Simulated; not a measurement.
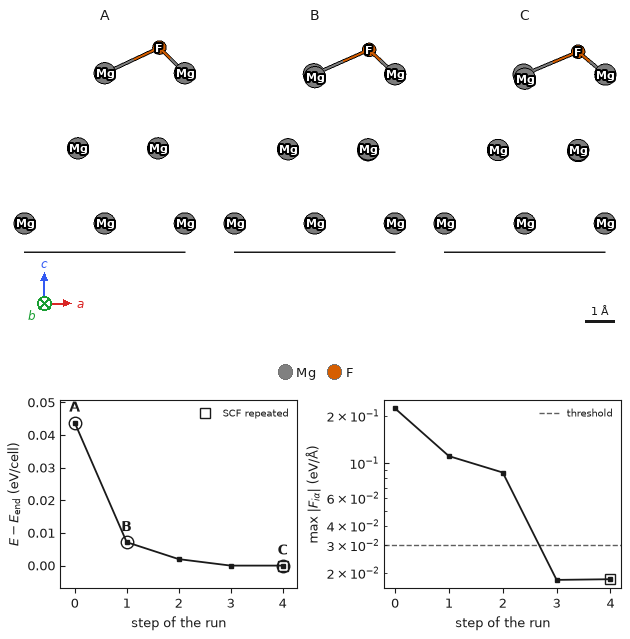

Frames of a constrained relaxation of a slab of composition Mg₁₂F, marked on the history of the run. The picture is a ball-and-stick view of the cell of the calculation, outlined in the plane, without the vacuum, seen along the b axis.

It is F on Mg(0001), set down by a guess. The run was meant to prepare an end point of a later path (adatom hop) calculation, from a guessed geometry; whether the relaxed structure still is that end point isn't judged here. 4 atoms are held fixed.

Theory: DFT PBEsol, scalar-relativistic, plane waves, PAW.

Input
```yaml
crystal:
  lattice:
    - [6.42, 0.0, 0.0]
    - [3.21, 5.559883, 0.0]
    - [0.0, 0.0, 18.21304]
  atoms:
    - { symbol: Mg, position: [0.0, 0.0, 0.0549057] }
    - { symbol: Mg, position: [0.5, 0.0, 0.0549057] }
    - { symbol: Mg, position: [0.0, 0.5, 0.0549057] }
    - { symbol: Mg, position: [0.5, 0.5, 0.0549057] }
    - { symbol: Mg, position: [-0.1666667, 0.3333333, 0.1980186] }
    - { symbol: Mg, position: [0.3333333, 0.3333333, 0.1980186] }
    - { symbol: Mg, position: [-0.1666667, 0.8333333, 0.1980186] }
    - { symbol: Mg, position: [0.3333333, 0.8333333, 0.1980186] }
    - { symbol: Mg, position: [0.0, 0.0, 0.3411314] }
    - { symbol: Mg, position: [0.5, 0.0, 0.3411314] }
    - { symbol: Mg, position: [0.0, 0.5, 0.3411314] }
    - { symbol: Mg, position: [0.5, 0.5, 0.3411314] }
    - { symbol: F, position: [0.8416417, 0.8308567, 0.3899975] }
basis:
  ecutwfc: 420.0
kpoints:
  mp_grid: { grid: [4, 4, 1] }
hamiltonian:
  xc: pbesol
scf:
  occupations: { method: gaussian, width: 0.1 }
  lower_state_search: "off"
relax:
  f_tol: 0.03
  max_steps: 60
  adjacent_minimum: "off"
  constraints: [{ sites: [0, 1, 2, 3] }]
```

Command:
```bash
dft run input.yaml --threads 4 --pin off --max-ram 10240MiB --backend cpu --events-out ev --progress --plain --runs-dir out
```

> Describe the path.

The largest move is that of Mg12, 0.19 Å along the normal (−c). By element the largest moves are Mg 0.19 Å, F 0.15 Å. The cell stays as it was. Near-neighbour distances that change, for instance: Mg10–F13 2.098 → 2.050 Å, Mg9–F13 2.027 → 2.050 Å, Mg11–F13 2.044 → 2.049 Å. Among the angles between lasting bonds that change: Mg9–F13–Mg10 102.2° → 106.0°. The energy falls by 43.8 meV per cell of the calculation in 3 accepted moves (4 points after the start). The largest force component left free by the constraints goes from 0.22 to 0.018 eV/Å. 1 step only repeated the SCF at the same geometry. From step 0 to 1: Mg12 moves most (0.14 Å), energy −36.6 meV per cell of the calculation. From step 1 to 4: F13 moves most (0.07 Å), energy −7.2 meV per cell of the calculation.

```tsv
step	E − E(0), meV/atom	largest force component, eV/Å	note
0	0.00	0.2236	
1	-2.82	0.1111	
2	-3.22	0.0873	
3	-3.37	0.0181	
4	-3.37	0.0183	same geometry, SCF repeated
```

Limits of the set-up: the cell has an odd number of electrons but was run without spin polarisation; the periodic images lie only 6.4 Å apart, so the values are limited by the cell's size.

Time and hardware: the PBEsol relaxation behind this (13 atoms in its input) needed 32 s on 4 threads of Intel Xeon Platinum 8488C (Sapphire Rapids), with a peak memory of 1.4 GiB. The host was shared, and the program was a development build.
